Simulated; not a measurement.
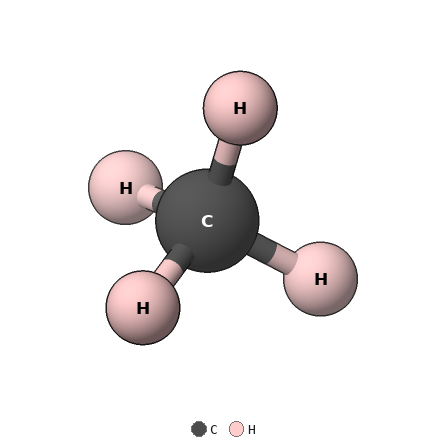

A ball-and-stick model of a molecule.

The computed structure is the end point of a PBE0-D4/def2-TZVP optimisation.

What is the molecular formula?

CH4, 5 atoms: 1 carbon and 4 hydrogen.

Count the bonded pairs by element.

4 C–H. Sticks follow a distance rule.

How many atoms are distinct by symmetry?

2: 1 C, 4 H.

Give the symmetry (Schoenflies symbol).

Td.

The parts below concern this one geometry. Atoms keep their numbers from picture to picture.

Shape

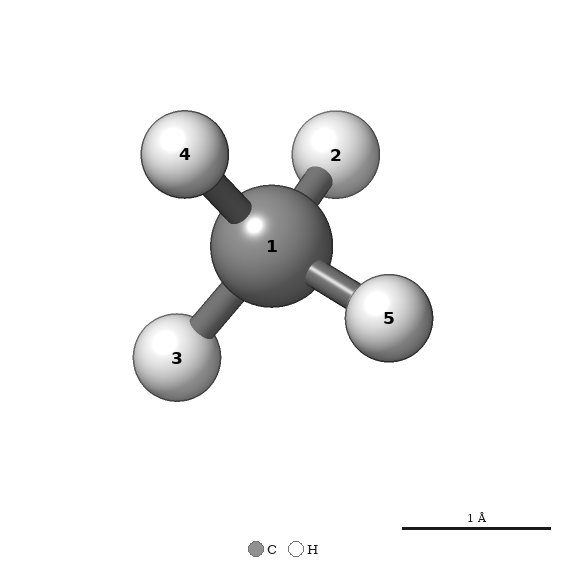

Numbered structure.

Which atoms are bonded, and how long are the bonds?

```tsv
bond	length (Å)
C1–H2	1.090
C1–H3	1.090
C1–H4	1.090
C1–H5	1.090
```

Vibrations

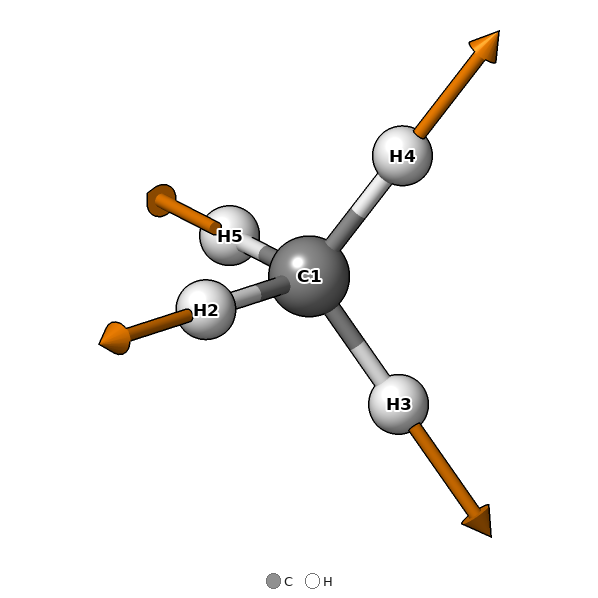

The arrows show one normal mode. Harmonic vibrations computed with RKS PBE0-D4/def2-TZVP at a stationary point of the same level.

What kind of motion is it?

Mostly in-phase stretching of 4 C–H bonds.

Estimate its harmonic wavenumber.

3047 cm⁻¹; it is mode 6 of 9 counted from the lowest.

Thermal motion

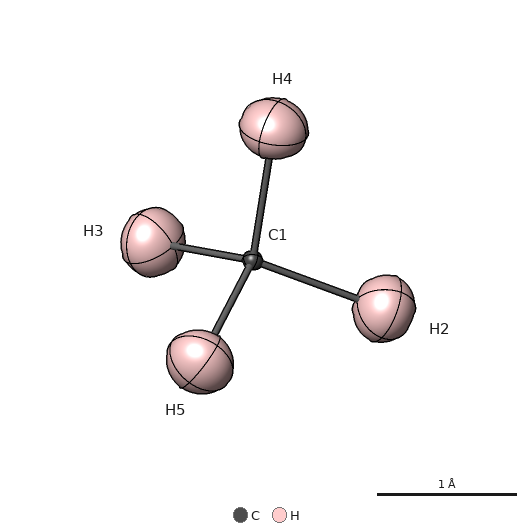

Displacement ellipsoids at the 50 % level, enlarged 2 times, from the internal vibrations of the free molecule (harmonic, no overall translation or rotation; no half-axis is drawn under 0.075 Å). Vibrations computed with RKS PBE0-D4/def2-TZVP. Temperature: 298 K.

Give the displacement parameters, one line for each set of equivalent atoms.

```
          atom  U_eq (Å²)   rms amplitudes (Å)
            C1    0.00021  0.014, 0.014, 0.014
H2, H3, H4, H5     0.0061  0.071, 0.082, 0.082
```

Charges

The questions are on Mulliken charges. Properties computed with RKS PBE0-D4/def2-TZVP.

List the Mulliken charges.

```csv
atom,value (e)
C1,−0.53
H2,0.13
H3,0.13
H4,0.13
H5,0.13
```

Mulliken values depend strongly on the basis set and can even reverse the polarity of a bond.

Wall times with 5 atoms in the input: PBE0-D4/def2-TZVP relaxation, 3.8 s; PBE0-D4/def2-TZVP vibrational analysis, 17 s. They ran on 4 threads of Intel Xeon at 2.5 GHz. Launch command: `dft run in.yaml --threads 4 --pin off --events-out ev --progress --plain --max-ram 9574MiB`. Each time covers all that its run computed. The hosts were shared, so the times are rough. The program was a development build.
